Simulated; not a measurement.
Geometry relaxation, with input and output: C2H10OSi (part 2 of 3)

C2H10OSi; RKS PBE/def2-SVP. It belongs to a series of runs on one base structure; here: end point B relaxed.

Geometry of the input (Å):
```
Si -0.4233  -0.1306  -0.7803
H  -0.7176  2.4274  0.1236
H  -0.1094  -1.4399  -1.4653
H  -0.7423  0.8973  -1.8276
C  -1.8881  -0.3900  0.3747
H  -0.0854  2.2988  0.4102
O  1.0260  0.3507  0.0439
C  2.1385  -0.4882  0.2699
H  -1.6460  -1.1622  1.1301
H  -2.1755  0.5387  0.9041
H  -2.7670  -0.7406  -0.2078
H  3.0565  -0.0472  -0.1799
H  2.3222  -0.6037  1.3624
H  2.0114  -1.5105  -0.1577
```

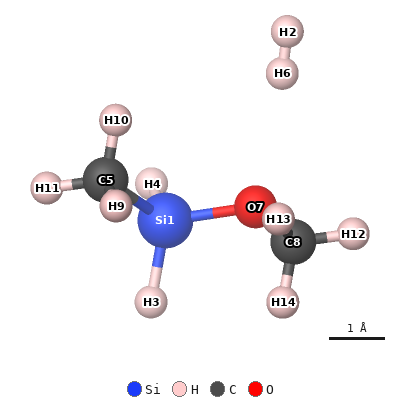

The geometry at step 14 of the log (ball-and-stick view, seen at a tilt; atoms are numbered from 1 in the order of the input).

Trajectory as extended XYZ, continued:
```
14
Properties=species:S:1:pos:R:3:forces:R:3 step=6 energy=-12146.28883
Si   -0.4351   -0.2993   -0.8473    0.0361   0.0851   0.0505
H    -0.6055    3.0088    0.3781    0.0962  -0.0173   0.0418
H    -0.1098   -1.6233   -1.4991    0.0097  -0.0136  -0.0065
H    -0.7871    0.7147   -1.8996   -0.0075  -0.0170  -0.0322
C    -1.8756   -0.4874    0.3470   -0.0134  -0.0059   0.0052
H     0.0065    2.5465    0.4705   -0.0929   0.0459  -0.0319
O     0.9498    0.2613   -0.0637   -0.0353  -0.0220  -0.0625
C     2.1009   -0.4849    0.2627   -0.0398  -0.0216   0.0176
H    -1.6664   -1.2600    1.1141   -0.0144  -0.0030   0.0101
H    -2.0821    0.4718    0.8647    0.0146  -0.0209  -0.0125
H    -2.7932   -0.7830   -0.2039    0.0023  -0.0122   0.0091
H     3.0088    0.0239   -0.1300    0.0067  -0.0017   0.0087
H     2.2106   -0.5724    1.3674    0.0155  -0.0092  -0.0041
H     2.0783   -1.5168   -0.1607    0.0223   0.0133   0.0068
14
Properties=species:S:1:pos:R:3:forces:R:3 step=7 energy=-12146.29617
Si   -0.4420   -0.3140   -0.8594    0.0118   0.0155  -0.0131
H    -0.5580    3.0757    0.4352    0.0636  -0.0158   0.0253
H    -0.1119   -1.6460   -1.4923    0.0019  -0.0177  -0.0119
H    -0.8122    0.6768   -1.9312    0.0102  -0.0257   0.0258
C    -1.8757   -0.4989    0.3469    0.0291   0.0008   0.0078
H     0.0173    2.5624    0.4665   -0.0541   0.0299  -0.0175
O     0.9529    0.2652   -0.1094   -0.0092   0.0122  -0.0332
C     2.0936   -0.4786    0.2593   -0.0276  -0.0032   0.0341
H    -1.6644   -1.2634    1.1218    0.0022   0.0027  -0.0012
H    -2.0766    0.4655    0.8556   -0.0114   0.0011   0.0059
H    -2.7972   -0.8002   -0.1941    0.0112  -0.0013  -0.0030
H     3.0143    0.0414   -0.0874   -0.0256   0.0037   0.0042
H     2.1615   -0.5819    1.3668   -0.0061  -0.0001  -0.0163
H     2.0984   -1.5042   -0.1780    0.0041  -0.0020  -0.0070
14
Properties=species:S:1:pos:R:3:forces:R:3 step=8 energy=-12146.30092
Si   -0.4525   -0.3374   -0.8845   -0.0346  -0.0392  -0.0479
H    -0.4743    3.1607    0.5198    0.3210  -0.3467  -0.0262
H    -0.1170   -1.6784   -1.4978   -0.0097  -0.0068  -0.0054
H    -0.8465    0.6293   -1.9707    0.0124  -0.0284   0.0519
C    -1.8671   -0.5152    0.3475    0.0364   0.0017  -0.0026
H     0.0382    2.5700    0.4559   -0.3034   0.3479   0.0331
O     0.9490    0.2729   -0.1771    0.1068   0.0200   0.0225
C     2.0726   -0.4651    0.2586   -0.0025   0.0329   0.0392
H    -1.6454   -1.2677    1.1315    0.0135   0.0072  -0.0141
H    -2.0653    0.4557    0.8447   -0.0177   0.0056   0.0063
H    -2.7942   -0.8279   -0.1777    0.0092   0.0015  -0.0003
H     3.0081    0.0676   -0.0306   -0.1001  -0.0213   0.0201
H     2.0801   -0.5782    1.3697   -0.0241   0.0074  -0.0885
H     2.1143   -1.4864   -0.1891   -0.0071   0.0184   0.0121
14
Properties=species:S:1:pos:R:3:forces:R:3 step=9 energy=-12146.31412
Si   -0.4646   -0.3388   -0.9166   -0.0391  -0.0119  -0.0318
H    -0.3666    3.1404    0.5538    0.0399  -0.0340   0.0084
H    -0.1349   -1.6787   -1.5341   -0.0033  -0.0137  -0.0036
H    -0.8943    0.6236   -1.9901    0.0107  -0.0184   0.0308
C    -1.8442   -0.5300    0.3522    0.0223   0.0138   0.0110
H     0.0900    2.5272    0.4480   -0.0267   0.0475  -0.0003
O     0.9514    0.2978   -0.2611    0.0255   0.0485  -0.0203
C     2.0339   -0.4371    0.2673   -0.0013   0.0008   0.0009
H    -1.5890   -1.2676    1.1400    0.0109  -0.0002  -0.0079
H    -2.0586    0.4416    0.8425    0.0006  -0.0076  -0.0051
H    -2.7737   -0.8716   -0.1495   -0.0021  -0.0084  -0.0013
H     2.9853    0.0889    0.0315   -0.0347  -0.0118   0.0127
H     1.9654   -0.5301    1.3758   -0.0112  -0.0088  -0.0051
H     2.0998   -1.4656   -0.1597    0.0084   0.0042   0.0116
14
Properties=species:S:1:pos:R:3:forces:R:3 step=10 energy=-12146.32424
Si   -0.4842   -0.3557   -0.9747    0.0394   0.0255   0.0387
H    -0.2419    3.1679    0.6273    0.0317  -0.0175   0.0111
H    -0.1672   -1.7001   -1.5889   -0.0100  -0.0070  -0.0113
H    -0.9662    0.5983   -2.0300    0.0057  -0.0197   0.0072
C    -1.8042   -0.5601    0.3575   -0.0013  -0.0126   0.0068
H     0.1870    2.5513    0.4523   -0.0253   0.0215  -0.0111
O     0.9579    0.3182   -0.4038    0.1908  -0.1492   0.1446
C     1.9737   -0.4077    0.2771   -0.1208   0.1011   0.0192
H    -1.4967   -1.2758    1.1489   -0.0054   0.0303  -0.0431
H    -2.0321    0.4139    0.8377    0.0124  -0.0184  -0.0073
H    -2.7430   -0.9410   -0.1015    0.0509   0.0062   0.0248
H     2.9504    0.1116    0.1358   -0.1592  -0.0246   0.0216
H     1.7786   -0.4740    1.3803    0.0157   0.0141  -0.2419
H     2.0880   -1.4467   -0.1177   -0.0248   0.0502   0.0407
14
Properties=species:S:1:pos:R:3:forces:R:3 step=11 energy=-12146.32997
Si   -0.4908   -0.3633   -1.0019   -0.0338  -0.0068   0.0163
H    -0.1478    3.1959    0.6818    0.1448  -0.2406  -0.0935
H    -0.1808   -1.7068   -1.6221   -0.0025  -0.0046  -0.0024
H    -0.9948    0.5840   -2.0520    0.0009  -0.0079   0.0090
C    -1.7784   -0.5778    0.3605   -0.0085  -0.0184  -0.0183
H     0.2155    2.5573    0.4212   -0.1333   0.2397   0.0953
O     0.9524    0.3223   -0.4546    0.1982  -0.1154   0.1341
C     1.9336   -0.3931    0.2840   -0.1067   0.1238   0.0324
H    -1.4408   -1.2844    1.1476   -0.0058   0.0263  -0.0361
H    -2.0102    0.3950    0.8406    0.0093  -0.0114  -0.0033
H    -2.7205   -0.9775   -0.0744    0.0438   0.0089   0.0277
H     2.9113    0.1327    0.1886   -0.1318  -0.0390   0.0142
H     1.6805   -0.4492    1.3750    0.0383   0.0018  -0.2044
H     2.0709   -1.4351   -0.0941   -0.0131   0.0436   0.0291
14
Properties=species:S:1:pos:R:3:forces:R:3 step=12 energy=-12146.33477
Si   -0.4998   -0.3721   -1.0187   -0.0277   0.0023   0.0234
H    -0.0772    3.1961    0.7060    0.0851  -0.1403  -0.0571
H    -0.1860   -1.7161   -1.6361   -0.0015   0.0018  -0.0045
H    -1.0173    0.5701   -2.0666    0.0075  -0.0100   0.0051
C    -1.7705   -0.5907    0.3574   -0.0050  -0.0186  -0.0187
H     0.2629    2.5579    0.4252   -0.0777   0.1404   0.0577
O     0.9407    0.3251   -0.4779    0.1214  -0.0684   0.0653
C     1.9076   -0.3750    0.2879   -0.0830   0.0852   0.0017
H    -1.4140   -1.2892    1.1426   -0.0040   0.0133  -0.0175
H    -2.0041    0.3820    0.8361    0.0031  -0.0040  -0.0013
H    -2.7137   -1.0033   -0.0608    0.0244   0.0070   0.0186
H     2.8803    0.1592    0.2133   -0.0677  -0.0229   0.0065
H     1.6287   -0.4257    1.3693    0.0244  -0.0058  -0.0928
H     2.0625   -1.4183   -0.0774    0.0008   0.0201   0.0134
14
Properties=species:S:1:pos:R:3:forces:R:3 step=13 energy=-12146.33816
Si   -0.5170   -0.3847   -1.0367    0.0071  -0.0113  -0.0385
H     0.0472    3.2082    0.7339    0.0288  -0.0394  -0.0125
H    -0.1959   -1.7238   -1.6607    0.0005  -0.0105   0.0175
H    -1.0451    0.5436   -2.0905   -0.0132   0.0133   0.0201
C    -1.7659   -0.6154    0.3556    0.0022  -0.0037  -0.0021
H     0.3395    2.5624    0.4280   -0.0259   0.0410   0.0108
O     0.9216    0.3298   -0.5107    0.0202  -0.0217   0.0205
C     1.8688   -0.3460    0.2937   -0.0010   0.0103  -0.0133
H    -1.3828   -1.3017    1.1386   -0.0027   0.0077  -0.0076
H    -2.0059    0.3565    0.8322   -0.0043   0.0001   0.0053
H    -2.7092   -1.0479   -0.0397    0.0125   0.0048  -0.0010
H     2.8299    0.2097    0.2591   -0.0227  -0.0018   0.0030
H     1.5501   -0.4053    1.3610    0.0014  -0.0061  -0.0108
H     2.0648   -1.3853   -0.0638   -0.0029   0.0171   0.0087
14
Properties=species:S:1:pos:R:3:forces:R:3 step=14 energy=-12146.33906
Si   -0.5334   -0.4020   -1.0578    0.0016   0.0224   0.0400
H     0.1998    3.2334    0.7679    0.0569  -0.1688  -0.0968
H    -0.2029   -1.7447   -1.6695   -0.0036   0.0192  -0.0237
H    -1.0888    0.5323   -2.0919    0.0129  -0.0233  -0.0231
C    -1.7618   -0.6435    0.3497    0.0032  -0.0112   0.0297
H     0.4055    2.5793    0.4027   -0.0519   0.1683   0.0957
O     0.8988    0.3326   -0.5389   -0.0133  -0.0083  -0.0110
C     1.8304   -0.3191    0.3004    0.0768  -0.0277   0.0187
H    -1.3547   -1.3187    1.1304   -0.0123   0.0049  -0.0026
H    -2.0110    0.3266    0.8259   -0.0027  -0.0039  -0.0019
H    -2.7031   -1.0947   -0.0278    0.0019   0.0012  -0.0067
H     2.7721    0.2721    0.3197   -0.0626  -0.0225  -0.0029
H     1.4661   -0.4078    1.3522    0.0102  -0.0032  -0.0401
H     2.0831   -1.3458   -0.0628   -0.0173   0.0530   0.0246
14
Properties=species:S:1:pos:R:3:forces:R:3 step=15 energy=-12146.34042
Si   -0.5362   -0.4022   -1.0524    0.0144   0.0139  -0.0044
H     0.2212    3.2326    0.7660    0.0185  -0.0554  -0.0357
H    -0.2030   -1.7392   -1.6746   -0.0004  -0.0009   0.0066
H    -1.0874    0.5227   -2.0973   -0.0023   0.0009   0.0050
C    -1.7676   -0.6470    0.3526   -0.0006  -0.0099   0.0072
H     0.4123    2.5806    0.3978   -0.0131   0.0569   0.0364
O     0.8945    0.3353   -0.5335   -0.0084  -0.0187  -0.0065
C     1.8317   -0.3156    0.3011    0.0197  -0.0021   0.0141
H    -1.3643   -1.3232    1.1342   -0.0055   0.0039  -0.0048
H    -2.0204    0.3220    0.8291   -0.0011  -0.0012  -0.0018
H    -2.7066   -1.0982   -0.0310    0.0037   0.0023  -0.0019
H     2.7667    0.2835    0.3255   -0.0255  -0.0044  -0.0038
H     1.4672   -0.4151    1.3511    0.0061  -0.0035  -0.0149
H     2.0918   -1.3364   -0.0685   -0.0056   0.0183   0.0045
14
Properties=species:S:1:pos:R:3:forces:R:3 step=16 energy=-12146.34105
Si   -0.5422   -0.4071   -1.0450    0.0106  -0.0064   0.0278
H     0.2607    3.2739    0.7523    0.0046  -0.0063  -0.0034
H    -0.1992   -1.7429   -1.6623    0.0012  -0.0136  -0.0075
H    -1.0927    0.5137   -2.0926   -0.0029   0.0123  -0.0050
C    -1.7836   -0.6583    0.3505    0.0022   0.0020  -0.0040
H     0.4378    2.6077    0.4073    0.0005   0.0036   0.0005
O     0.8824    0.3338   -0.5172   -0.0061   0.0030   0.0020
C     1.8351   -0.3160    0.3003    0.0055  -0.0027  -0.0066
H    -1.3837   -1.3299    1.1373    0.0000  -0.0022  -0.0003
H    -2.0490    0.3095    0.8224   -0.0013  -0.0003  -0.0004
H    -2.7148   -1.1169   -0.0426   -0.0024   0.0002  -0.0005
H     2.7552    0.3035    0.3358   -0.0009   0.0033   0.0031
H     1.4776   -0.4501    1.3484   -0.0085   0.0030  -0.0040
H     2.1165   -1.3210   -0.0946   -0.0025   0.0040  -0.0016
14
Properties=species:S:1:pos:R:3:forces:R:3 step=17 energy=-12146.34179
Si   -0.5582   -0.4173   -1.0398   -0.0085  -0.0058   0.0177
H     0.3839    3.3019    0.7402    0.0116  -0.0245  -0.0118
H    -0.1971   -1.7481   -1.6584    0.0070  -0.0075  -0.0038
H    -1.1161    0.4980   -2.0884   -0.0047   0.0115  -0.0060
C    -1.8046   -0.6864    0.3481   -0.0009   0.0009  -0.0038
H     0.5198    2.6238    0.3980   -0.0100   0.0246   0.0079
O     0.8528    0.3436   -0.5051    0.0000   0.0022  -0.0049
C     1.8199   -0.2935    0.3048    0.0441  -0.0330   0.0206
H    -1.4003   -1.3526    1.1373   -0.0023  -0.0013   0.0004
H    -2.0881    0.2771    0.8185    0.0025  -0.0061  -0.0031
H    -2.7263   -1.1589   -0.0521    0.0070   0.0041   0.0029
H     2.7113    0.3671    0.3786   -0.0497  -0.0456   0.0065
H     1.4504   -0.4833    1.3420    0.0241   0.0120  -0.0512
H     2.1524   -1.2715   -0.1234   -0.0201   0.0684   0.0286
14
Properties=species:S:1:pos:R:3:forces:R:3 step=18 energy=-12146.34229
Si   -0.5663   -0.4204   -1.0383   -0.0016  -0.0131   0.0144
H     0.4570    3.3193    0.7320    0.0127  -0.0771  -0.0401
H    -0.1950   -1.7479   -1.6590    0.0036   0.0014  -0.0055
H    -1.1293    0.4948   -2.0848   -0.0031   0.0045  -0.0009
C    -1.8121   -0.7030    0.3475    0.0009   0.0052  -0.0045
H     0.5486    2.6344    0.3845   -0.0092   0.0772   0.0365
O     0.8387    0.3490   -0.4999   -0.0024   0.0038  -0.0085
C     1.8100   -0.2831    0.3091    0.0334  -0.0261   0.0137
H    -1.4055   -1.3705    1.1344   -0.0002  -0.0009  -0.0002
H    -2.1018    0.2568    0.8215    0.0010  -0.0048  -0.0008
H    -2.7305   -1.1787   -0.0561    0.0026   0.0019   0.0013
H     2.6865    0.3938    0.4043   -0.0416  -0.0406   0.0055
H     1.4333   -0.4985    1.3382    0.0248   0.0084  -0.0381
H     2.1665   -1.2459   -0.1331   -0.0209   0.0601   0.0271
14
Properties=species:S:1:pos:R:3:forces:R:3 step=19 energy=-12146.34287
Si   -0.5741   -0.4228   -1.0363    0.0001  -0.0039   0.0037
H     0.5201    3.3308    0.7187    0.0116  -0.0828  -0.0445
H    -0.1919   -1.7441   -1.6648   -0.0003   0.0077   0.0013
H    -1.1437    0.4939   -2.0788   -0.0010  -0.0019   0.0054
C    -1.8189   -0.7205    0.3473    0.0025   0.0010  -0.0081
H     0.5878    2.6438    0.3692   -0.0088   0.0844   0.0413
O     0.8243    0.3560   -0.4937    0.0061  -0.0044  -0.0040
C     1.7994   -0.2717    0.3149    0.0032  -0.0081   0.0055
H    -1.4108   -1.3925    1.1295    0.0008  -0.0013   0.0004
H    -2.1129    0.2345    0.8284    0.0020  -0.0032  -0.0020
H    -2.7349   -1.1965   -0.0611   -0.0002   0.0001   0.0021
H     2.6634    0.4173    0.4268   -0.0225  -0.0239   0.0041
H     1.4181   -0.5068    1.3373    0.0189   0.0036  -0.0203
H     2.1742   -1.2216   -0.1372   -0.0122   0.0327   0.0151
14
Properties=species:S:1:pos:R:3:forces:R:3 step=20 energy=-12146.34389
Si   -0.5927   -0.4234   -1.0298    0.0021  -0.0089  -0.0005
H     0.6730    3.3754    0.6716    0.0048  -0.1072  -0.0584
H    -0.1856   -1.7273   -1.6808   -0.0054   0.0205   0.0060
H    -1.1794    0.5008   -2.0571    0.0056  -0.0093   0.0144
C    -1.8346   -0.7680    0.3464    0.0050   0.0059  -0.0091
H     0.6794    2.6817    0.3268   -0.0027   0.1079   0.0550
O     0.7905    0.3727   -0.4725    0.0116  -0.0158   0.0082
C     1.7735   -0.2496    0.3322   -0.0107   0.0060   0.0009
H    -1.4213   -1.4536    1.1143    0.0020   0.0041  -0.0055
H    -2.1402    0.1727    0.8483    0.0024  -0.0103  -0.0047
H    -2.7445   -1.2444   -0.0753    0.0022   0.0015   0.0040
H     2.6103    0.4653    0.4836   -0.0276  -0.0314  -0.0001
H     1.3836   -0.5333    1.3394    0.0235   0.0049  -0.0313
H     2.1883   -1.1690   -0.1468   -0.0127   0.0320   0.0212
14
Properties=species:S:1:pos:R:3:forces:R:3 step=21 energy=-12146.34444
Si   -0.6053   -0.4195   -1.0230   -0.0054  -0.0004   0.0020
H     0.7829    3.4082    0.6177   -0.0095  -0.1574  -0.0773
H    -0.1797   -1.7052   -1.6988   -0.0105   0.0257   0.0145
H    -1.2041    0.5161   -2.0328    0.0063  -0.0115   0.0120
C    -1.8445   -0.8033    0.3462    0.0127   0.0060  -0.0128
H     0.7363    2.7050    0.2920    0.0128   0.1581   0.0735
O     0.7661    0.3865   -0.4503    0.0107  -0.0282   0.0133
C     1.7543   -0.2362    0.3481    0.0085  -0.0033   0.0087
H    -1.4250   -1.4993    1.1012    0.0011   0.0054  -0.0055
H    -2.1604    0.1247    0.8658    0.0066  -0.0173  -0.0114
H    -2.7492   -1.2809   -0.0854    0.0031   0.0022   0.0043
H     2.5730    0.4939    0.5287   -0.0439  -0.0509  -0.0035
H     1.3603   -0.5573    1.3434    0.0335   0.0145  -0.0553
H     2.1955   -1.1328   -0.1526   -0.0260   0.0570   0.0376
14
Properties=species:S:1:pos:R:3:forces:R:3 step=22 energy=-12146.34512
Si   -0.6080   -0.4129   -1.0208   -0.0016  -0.0108   0.0104
H     0.8040    3.4134    0.5941   -0.0092  -0.1020  -0.0495
H    -0.1797   -1.6927   -1.7047   -0.0052   0.0201   0.0059
H    -1.2087    0.5282   -2.0239    0.0034  -0.0062   0.0097
C    -1.8445   -0.8124    0.3460    0.0087   0.0123  -0.0109
H     0.7453    2.7083    0.2790    0.0135   0.1048   0.0466
O     0.7613    0.3916   -0.4410    0.0018  -0.0222   0.0051
C     1.7487   -0.2349    0.3543    0.0222  -0.0110   0.0141
H    -1.4202   -1.5107    1.0962    0.0011   0.0051  -0.0063
H    -2.1641    0.1109    0.8715    0.0032  -0.0156  -0.0067
H    -2.7473   -1.2919   -0.0873    0.0035   0.0019   0.0030
H     2.5668    0.4942    0.5412   -0.0431  -0.0447  -0.0053
H     1.3546   -0.5635    1.3468    0.0269   0.0148  -0.0494
H     2.1919   -1.1277   -0.1513   -0.0252   0.0534   0.0334
```

The PBE/def2-SVP relaxation behind this (14 atoms in its input) took 44 s (wall time) on 2 threads of Intel Xeon Platinum 8488C (Sapphire Rapids), with a peak memory of 0.16 GiB. Launch command: `dft run input.yaml --threads 2 --pin off --max-ram 3072MiB --backend cpu --events-out ev --progress --plain --runs-dir out`. The host was shared with other jobs. The program was a development build.
